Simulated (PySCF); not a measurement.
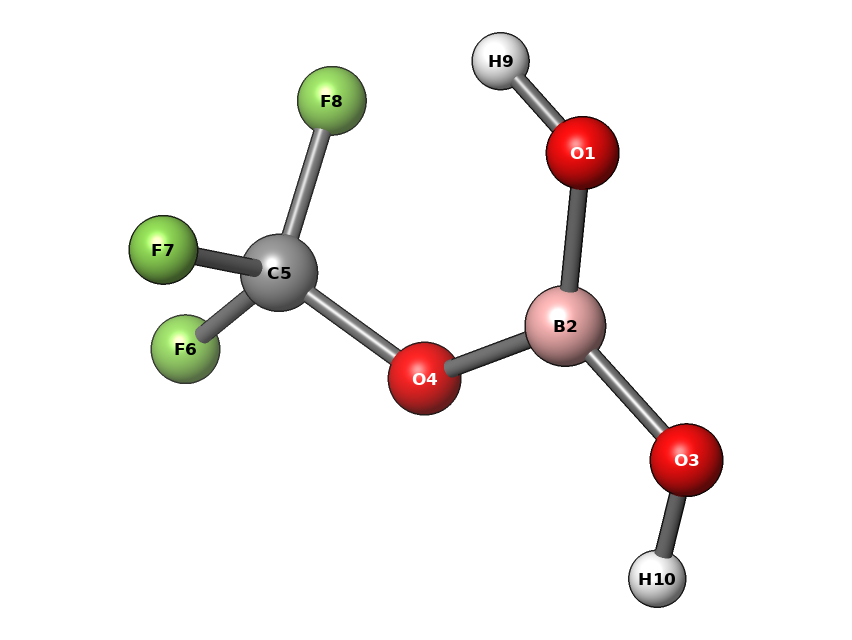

Computed geometry: PBE0-D3(BJ)/def2-SVP optimisation. No frequency run is at hand to confirm it as a minimum. Properties computed with delta-SCF UKS SCAN, def2-TZVP on the ionised atom, pcseg-1 elsewhere, spin-free X2C (PySCF 2.14.0).

Give the core-electron binding energies (to vacuum) of O1 1s, B2 1s, O4 1s, C5 1s, F6 1s.

```csv
atom,level,binding energy (eV)
O1,1s,540.5
B2,1s,199.8
O4,1s,541.3
C5,1s,300.8
F6,1s,695.6
```

Cost: the PySCF run behind this (10 atoms in its input) took 35 s on one thread of Arm Neoverse V1, with a peak memory of 0.57 GiB. The host was shared with other jobs, which can slow a run.
